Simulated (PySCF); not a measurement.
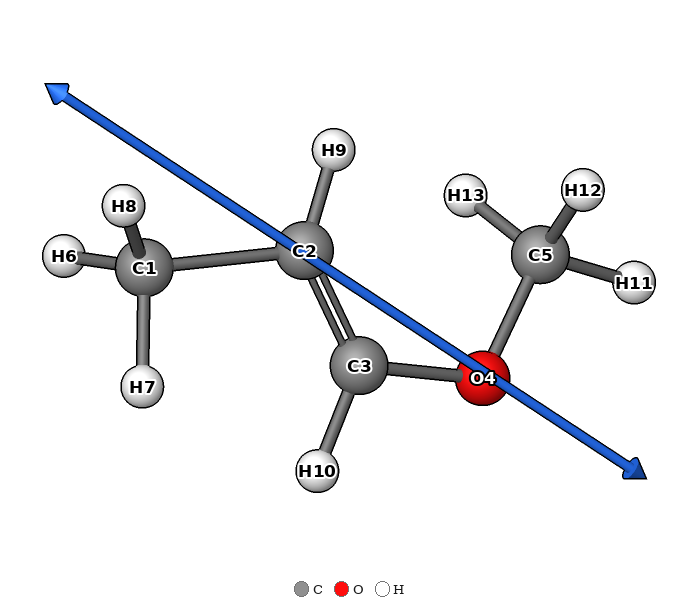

The double arrow shows the direction of the transition dipole to excited singlet state 2 (its length means nothing). Geometry: a distorted geometry made from a computed GFN2-xTB structure, not a minimum. Properties computed with TDDFT CAM-B3LYP/def2-SVPD, vertical, gas phase, core orbitals frozen in the response (PySCF 2.14.0).

Where does the transition lie, and how strong is it?

Answer. 6.85 eV (181 nm), oscillator strength 0.18, mainly HOMO → LUMO+1 (weight 0.75); transition dipole 2.65 D.

Run time: the TDDFT CAM-B3LYP/def2-SVPD run behind this (13 atoms in its input) needed 23 s of wall time on one thread (processor not recorded).
